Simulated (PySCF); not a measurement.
## Frequency calculation, with input and output: GeH

- system: GeH, multiplicity 2
- method: UKS-based B3LYP, Ge def2-SVP, H def2-SVP; non-relativistic Hamiltonian; density fitting (PySCF 2.14.0)

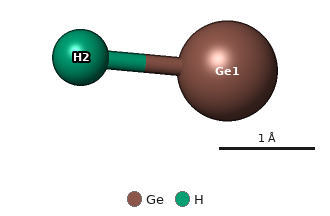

**Figure 1.** The structure (ball-and-stick view, seen at a tilt; atoms are numbered from 1 in the order of the input). Sticks mark near contacts. Bond lengths as drawn: Ge–H 1.61 Å.

### The input
```python
from pyscf import gto, scf, dft
mol = gto.M(atom='''
Ge     0.000000     0.000000    -0.021671
H      0.000000    -0.000000     1.589521''',
    basis={'Ge': 'def2-SVP', 'H': 'def2-SVP'},
    charge=0, spin=1)
mf = dft.UKS(mol, xc='B3LYP')
mf.grids.atom_grid = (75, 302)
aux = {'Ge': 'def2-universal-JKFIT', 'H': 'def2-universal-JKFIT'}
mf = mf.density_fit(auxbasis=aux)
mf.conv_tol = 1e-09
mf.diis_space = 10
mf.max_cycle = 60
mf.verbose = 4
mf.kernel()
```

The script is an equivalent of the set-up of the self-consistent field. The run itself was carried out by a driver, which started from the orbitals of the step before it where there was one and computed the further properties.

Run on 2 threads of Arm Neoverse V1, 24 GiB of memory available, shared host.

Launched with:
```bash
OMP_NUM_THREADS=2 python axn.py task.json out
```

### Log
```
init E= -2077.31518355798
  alpha nocc = 17  HOMO = -0.182319363979363  LUMO = -0.0816675354772904
  beta  nocc = 16  HOMO = -0.266760578224516  LUMO = -0.113156988935311
  HOMO = -0.182319363979  LUMO = -0.113156988935  gap/eV = 1.88200
cycle= 1 E= -2077.31518355799  delta_E= -6.82e-12  |g|= 1.69e-07  |ddm|= 1.75e-06
  alpha nocc = 17  HOMO = -0.182319378062592  LUMO = -0.0816675493897838
  beta  nocc = 16  HOMO = -0.266760588942433  LUMO = -0.113157003158294
  HOMO = -0.182319378063  LUMO = -0.113157003158  gap/eV = 1.88200
Extra cycle  E= -2077.31518355798  delta_E= 8.19e-12  |g|= 1.75e-07  |ddm|= 1.75e-06
converged SCF energy = -2077.31518355798  <S^2> = 0.75233445  2S+1 = 2.0023331
```

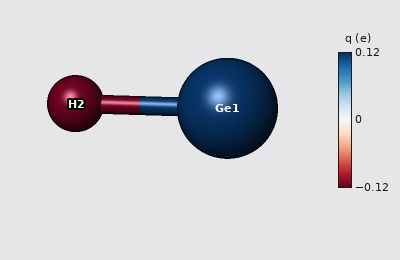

**Figure 2.** Mulliken charges, as the colour of each atom (ball-and-stick view, seen at an oblique angle; atoms are numbered from 1 in the order of the input). By element: Ge +0.12 and H −0.12 e.

### Summary

| quantity | value |
| --- | --- |
| outcome | converged |
| total energy | −2077.315184 hartree |
| ⟨S²⟩ | 0.752 |
| zero-point energy | 0.004265 hartree |
| dipole moment | 0.11 D |
| wavenumbers, lowest and highest | 1872 cm⁻¹ |
| wall time | 4.2 s (CPU time 6.6 s) |
| peak memory | 0.44 GiB |

### Remarks

Checks after the run noted: the SCF density has lower symmetry than the nuclear frame.
